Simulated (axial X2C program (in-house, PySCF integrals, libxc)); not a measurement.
## MtH: relativistic diatomic calculation

MtH, single determinant with Ω = 1 (not the lowest found). Computed at this level: PBE0, two-component X2C with atomic mean-field Coulomb and Gaunt terms, Mt dyall-cv3z, H dyall-v3z (cores contracted) (axial X2C program (in-house, PySCF integrals, libxc)).

**Summary**

```
                 quantity                                                                 value
                  outcome                                                             converged
           bond length rₑ                                                               1.596 Å
                       ωₑ                                                             2385 cm⁻¹
    energy at the minimum                                                  −43864.01654 hartree
depth below the fragments                                                               2.42 eV
                 hardware  1 thread of Arm Neoverse V1, 24 GiB of memory available, shared host
                wall time                                                                  14 s
              peak memory                                                               0.7 GiB
```

**Remarks**

Caveats: 5 of the 10 points asked for were kept.

**The input**
```
{"zs": [109, 1], "q": 0, "bas": ["dyall-cv3z", "dyall-v3z"], "levels": ["PBE0", "HF", "BHandHLYP"], "cc": true, "r0": 1.61, "thr": -2.0, "nmax": 90, "npts": 10, "nst": 2, "ntry": 6}
```

The line is the task of a batch: nuclear charges, charge, bases, the levels to run, a first guess of the distance and further settings. This report covers PBE0 with spin-orbit coupling. The log is that of the reference distance 1.604 Å.

Launched within a batch (the task file carries these settings):
```bash
python <driver script> task.json out
```

**Output**
```
two-component X2C + atomic mean field  PBE0
basis functions 238  fitting functions 1036  grid points 5061
iter        total energy     max residual
   1     -43863.932968442     2.25e+00
   2     -43864.016454901     1.87e-03
   3     -43864.016511207     1.26e-03
   4     -43864.016515191     2.99e-04
   5     -43864.016515468     1.42e-04
   6     -43864.016515579     4.66e-05
   7     -43864.016515588     4.73e-05
   8     -43864.016515605     3.72e-06
   9     -43864.016515606     1.95e-06
converged
one-electron -59055.61074193  Coulomb 15893.86807619  exact exchange -166.90121466  xc functional -514.87860296  nuclear repulsion 35.96029675  atomic mean-field constant -56.45432899
```

**The points of the curve**

| R (Å) | E (hartree) | dipole (D; origin at the first atom, positive when the second is positive) | highest filled (eV) | lowest empty (eV) |
| --- | --- | --- | --- | --- |
| 1.508 | −43864.013028 | −0.32 | −6.32 | −3.21 |
| 1.556 | −43864.015865 | −0.32 | −6.33 | −3.22 |
| 1.604 | −43864.016516 | −0.32 | −6.35 | −3.23 |
| 1.660 | −43864.015118 | −0.32 | −6.37 | −3.25 |
| 1.716 | −43864.011944 | −0.33 | −6.40 | −3.27 |

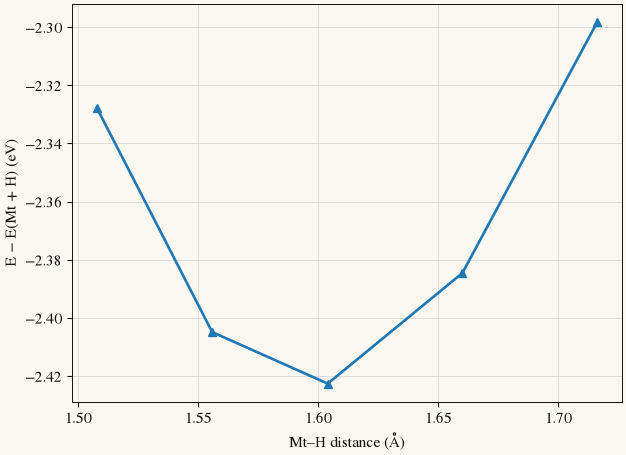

Fig. 1: Energy at 5 bond lengths, for one set of occupations held fixed; the line joins the points. A polynomial of degree 3 through 5 points gives rₑ = 1.596 Å, ωₑ = 2385 cm⁻¹ and Bₑ = 6.589 cm⁻¹. The minimum lies 2.42 eV below Mt + H, each computed as one determinant at the same level.

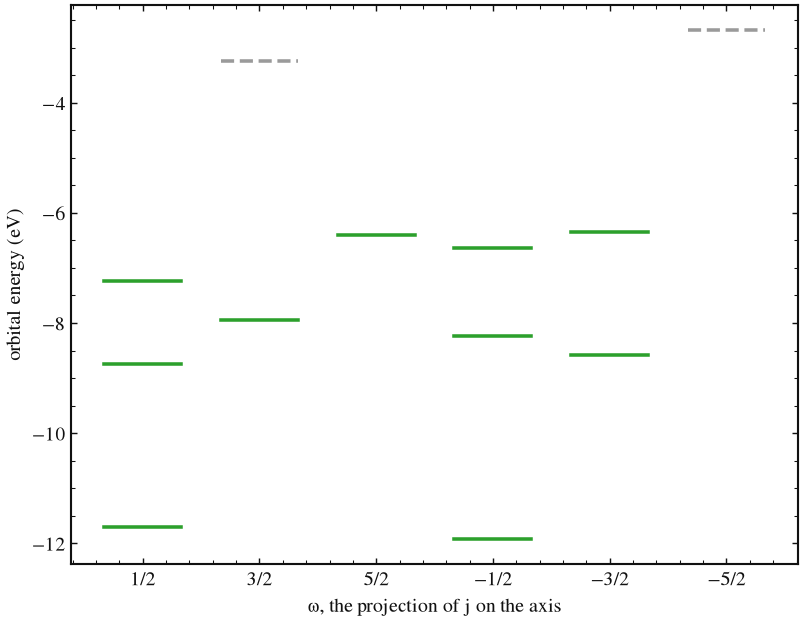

Fig. 2: Orbital energies near the frontier at 1.60 Å, filled (solid) and empty (dashed). The highest filled spinor (−3/2; 96 % Mt d, 3 % H p) lies at −6.35 eV, the lowest empty one (3/2; 96 % Mt d, 3 % H p) at −3.23 eV.
